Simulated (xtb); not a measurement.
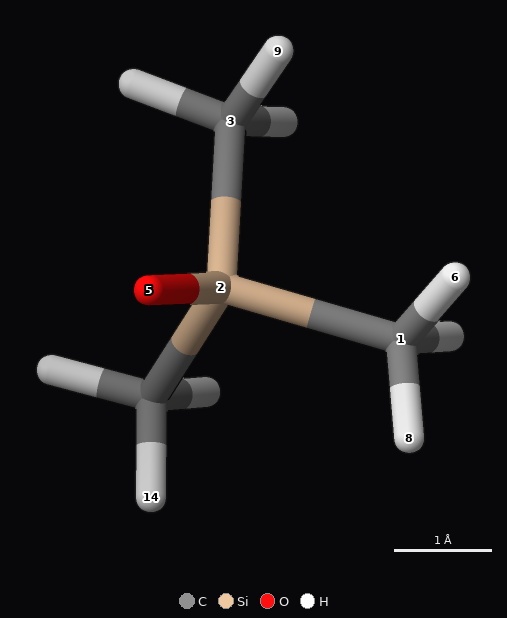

*The input geometry (stick view, seen at a tilt; atoms are numbered from 1 in the order of the input).*

Run report: C3H9OSi (charge −1), frequency calculation (part 1 of 2)

- system: C3H9OSi, charge −1, SMILES C[Si](C)(C)[O-]
- method: GFN2-xTB (xtb 6.7.1 later snapshot)

The geometry was optimised with GFN2-xTB.

Log:
```
* xtb version 6.7.1
   ID    Z sym.   atoms
    1    6 C      1, 3, 4
    2   14 Si     2
    3    8 O      5
    4    1 H      6-14

           -------------------------------------------------
          |                Calculation Setup                |
           -------------------------------------------------

          program call               : xtb --hess --raman -c -1 --ptb -- start.xyz
          coordinate file            : start.xyz
          omp threads                :                     1

           -------------------------------------------------
          |                 G F N 2 - x T B                 |
           -------------------------------------------------

      * Hamiltonian:
        H0-scaling (s, p, d)           1.850000    2.230000    2.230000
        zeta-weighting                 0.500000
      * Dispersion:
        s8                             2.700000
        a1                             0.520000
        a2                             5.000000
        s9                             5.000000
      * Repulsion:
        kExp                           1.500000    1.000000
        rExp                           1.000000
      * Coulomb:
        alpha                          2.000000
        third order                    shell-resolved
        anisotropic                    true
        a3                             3.000000
        a5                             4.000000
        cn-shift                       1.200000
        cn-exp                         4.000000
        max-rad                        5.000000

          ...................................................
          :                      SETUP                      :
          :.................................................:
          :  # basis functions                  35          :
          :  # atomic orbitals                  34          :
          :  # shells                           20          :
          :  # electrons                        32          :
          :  max. iterations                   250          :
          :  Hamiltonian                  GFN2-xTB          :
          :  restarted?                      false          :
          :  GBSA solvation                  false          :
          :  PC potential                    false          :
          :  electronic temp.          300.0000000     K    :
          :  accuracy                    1.0000000          :
          :  -> integral cutoff          0.2500000E+02      :
          :  -> integral neglect         0.1000000E-07      :
          :  -> SCF convergence          0.1000000E-05 Eh   :
          :  -> wf. convergence          0.1000000E-03 e    :
          :  Broyden damping             0.4000000          :
          :  net charge                         -1          :
          :  unpaired electrons                  0          :
          ...................................................

 iter      E             dE          RMSdq      gap      omega  full diag
   1    -17.1757942 -0.171758E+02  0.500E+00    8.17       0.0  T
   2    -17.2490440 -0.732498E-01  0.490E+00    7.52       1.0  T
   3    -17.2569810 -0.793699E-02  0.380E+00    7.85       1.0  T
   4    -17.2271328  0.298482E-01  0.174E+00    7.41       1.0  T
   5    -17.2577219 -0.305891E-01  0.630E-01    7.89       1.0  T
   6    -17.2586708 -0.948841E-03  0.130E-01    8.05       1.0  T
   7    -17.2587552 -0.844389E-04  0.434E-02    8.01       1.0  T
   8    -17.2587639 -0.872278E-05  0.727E-03    8.02       3.7  T
   9    -17.2587639 -0.190447E-07  0.284E-03    8.02       9.4  T
  10    -17.2587639 -0.628405E-08  0.127E-03    8.02      21.0  T
  11    -17.2587640 -0.961805E-08  0.192E-04    8.02     139.5  T
  12    -17.2587640 -0.374840E-09  0.736E-05    8.02     363.2  T

   *** convergence criteria satisfied after 12 iterations ***

         #    Occupation            Energy/Eh            Energy/eV
      -------------------------------------------------------------
         1        2.0000           -0.5238762             -14.2554
       ...           ...                  ...                  ...
        10        2.0000           -0.2837993              -7.7226
        11        2.0000           -0.2812626              -7.6535
        12        2.0000           -0.2218411              -6.0366
        13        2.0000           -0.2211591              -6.0180
        14        2.0000           -0.2211582              -6.0180
        15        2.0000           -0.1774767              -4.8294
        16        2.0000           -0.1774763              -4.8294 (HOMO)
        17                          0.1171938               3.1890 (LUMO)
        18                          0.1172006               3.1892
        19                          0.1471609               4.0045
        20                          0.2606613               7.0930
        21                          0.2606704               7.0932
       ...                                ...                  ...
        34                          1.1417717              31.0692
      -------------------------------------------------------------
                  HL-Gap            0.2946701 Eh            8.0184 eV
             Fermi-level           -0.0301413 Eh           -0.8202 eV

 SCC (total)                   0 d,  0 h,  0 min,  0.006 sec
 SCC setup                      ...        0 min,  0.000 sec (  1.258%)
 Dispersion                     ...        0 min,  0.000 sec (  0.811%)
 classical contributions        ...        0 min,  0.000 sec (  0.171%)
 integral evaluation            ...        0 min,  0.001 sec ( 12.848%)
 iterations                     ...        0 min,  0.004 sec ( 57.513%)
 molecular gradient             ...        0 min,  0.002 sec ( 26.255%)
 printout                       ...        0 min,  0.000 sec (  0.950%)

         :::::::::::::::::::::::::::::::::::::::::::::::::::::
         ::                     SUMMARY                     ::
         :::::::::::::::::::::::::::::::::::::::::::::::::::::
         :: total energy             -17.048521574398 Eh    ::
         :: gradient norm              0.000035273994 Eh/a0 ::
         :: HOMO-LUMO gap              8.018382496423 eV    ::
         ::.................................................::
         :: SCC energy               -17.258740136529 Eh    ::
         :: -> isotropic ES            0.154340091227 Eh    ::
         :: -> anisotropic ES          0.023601258420 Eh    ::
         :: -> anisotropic XC         -0.001974818944 Eh    ::
         :: -> dispersion             -0.009479860158 Eh    ::
         :: repulsion energy           0.210218562132 Eh    ::
         :: add. restraining           0.000000000000 Eh    ::
         :: total charge              -1.000000000000 e     ::
         :::::::::::::::::::::::::::::::::::::::::::::::::::::

           -------------------------------------------------
          |                Numerical Hessian                |
           -------------------------------------------------
step length          :   0.00500
SCC accuracy         :   0.30000
Hessian scale factor :   1.00000
frozen atoms in %    :   0.00000    0
RMS gradient         :   0.00004
estimated CPU  time      0.01 min
Hessian matrix computed using GFN2-xTB.

           -------------------------------------------------
          |                      P T B                      |
           -------------------------------------------------

                              @@@ @

Calculating vibrational intensities using PTB ...
estimated CPU  time      0.07 min
... done.

writing file <hessian>, containing the non-mass-weighted Hessian matrix in atomic units (Eₕ/Bohr²).

 projected vibrational frequencies (cm⁻¹)
eigval :       -0.00    -0.00     0.00     0.00     0.00     0.00
eigval :       82.33   104.16   104.25   178.27   178.36   230.09
eigval :      284.68   284.72   611.86   666.17   666.20   755.15
eigval :      768.48   768.54   807.76   825.58   825.61  1248.87
eigval :     1369.79  1369.83  1374.43  1528.66  1534.38  1534.41
eigval :     1543.32  1543.35  1551.04  2984.65  2984.71  2989.42
eigval :     2995.50  2998.44  2998.53  3008.15  3008.17  3009.89
           -------------------------------------------------
          |                Property Printout                |
           -------------------------------------------------

    * Orbital Energies and Occupations

         #    Occupation            Energy/Eh            Energy/eV
      -------------------------------------------------------------
         1        2.0000           -0.5238762             -14.2554
       ...           ...                  ...                  ...
         4        2.0000           -0.3913400             -10.6489
         5        2.0000           -0.3410558              -9.2806
         6        2.0000           -0.2939267              -7.9982
         7        2.0000           -0.2905102              -7.9052
         8        2.0000           -0.2905066              -7.9051
         9        2.0000           -0.2838040              -7.7227
        10        2.0000           -0.2837994              -7.7226
        11        2.0000           -0.2812627              -7.6535
        12        2.0000           -0.2218409              -6.0366
        13        2.0000           -0.2211589              -6.0180
        14        2.0000           -0.2211581              -6.0180
        15        2.0000           -0.1774767              -4.8294
        16        2.0000           -0.1774763              -4.8294 (HOMO)
        17                          0.1171935               3.1890 (LUMO)
        18                          0.1172004               3.1892
        19                          0.1471607               4.0044
        20                          0.2606613               7.0930
        21                          0.2606703               7.0932
        22                          0.2850990               7.7579
        23                          0.3672756               9.9941
        24                          0.3672810               9.9942
        25                          0.3848395              10.4720
        26                          0.3877373              10.5509
        27                          0.3877496              10.5512
       ...                                ...                  ...
        34                          1.1417719              31.0692
      -------------------------------------------------------------
                  HL-Gap            0.2946698 Eh            8.0184 eV
             Fermi-level           -0.0301414 Eh           -0.8202 eV

     #   Z          covCN         q      C6AA      α(0)
     1   6          3.643    -0.178    24.389     7.099
     2  14          3.378     0.441   110.637    20.824
     3   6          3.643    -0.178    24.389     7.099
     4   6          3.643    -0.178    24.389     7.099
     5   8          0.771    -0.552    25.015     6.703
     6   1          0.925    -0.042     3.901     3.089
     7   1          0.925    -0.034     3.722     3.017
     8   1          0.925    -0.042     3.901     3.089
     9   1          0.925    -0.042     3.901     3.089
    10   1          0.925    -0.042     3.901     3.089
    11   1          0.925    -0.034     3.722     3.017
    12   1          0.925    -0.034     3.721     3.017
    13   1          0.925    -0.042     3.901     3.089
    14   1          0.925    -0.042     3.901     3.089

 Mol. C6AA /au·bohr⁶  :       2262.115436
 Mol. C8AA /au·bohr⁸  :      62325.802494
 Mol. α(0) /au        :         76.408028

Wiberg/Mayer (AO) data.
largest (>0.10) Wiberg bond orders for each atom

 ---------------------------------------------------------------------------
     #   Z sym  total        # sym  WBO       # sym  WBO       # sym  WBO
 ---------------------------------------------------------------------------
     1   6      3.926 --     8      1.008     6      1.008     7      1.002
                             2      0.788
     2  14      4.228 --     5      1.949     4      0.788     3      0.788
                             1      0.788
     3   6      3.926 --     9      1.008    10      1.008    11      1.002
                             2      0.788
     4   6      3.926 --    13      1.008    14      1.008    12      1.002
                             2      0.788
     5   8      2.086 --     2      1.949
     6   1      0.998 --     1      1.008
     7   1      0.999 --     1      1.002
     8   1      0.998 --     1      1.008
     9   1      0.998 --     3      1.008
    10   1      0.998 --     3      1.008
    11   1      0.999 --     3      1.002
    12   1      0.999 --     4      1.002
    13   1      0.998 --     4      1.008
    14   1      0.998 --     4      1.008
 ---------------------------------------------------------------------------

Topologies differ in total number of bonds
Writing topology from bond orders to xtbtopo.mol

molecular dipole:
                 x           y           z       tot (Debye)
 q only:       -0.416      -1.168       0.800
   full:       -0.713      -2.001       1.370       6.424
molecular quadrupole (traceless):
                xx          xy          yy          xz          yz          zz
 q only:        1.397      -1.229      -1.615       0.841       2.361       0.218
  q+dip:        2.945      -2.591      -3.404       1.774       4.979       0.460
   full:        3.925      -3.453      -4.537       2.364       6.635       0.612
```

Cost: the xtb run behind this (14 atoms in its input) took 4.7 s of wall time on one thread of Arm Neoverse V1. Command: `xtb --hess --raman -c -1 --ptb -- start.xyz > start.out`. The host was shared, so the time is rough.
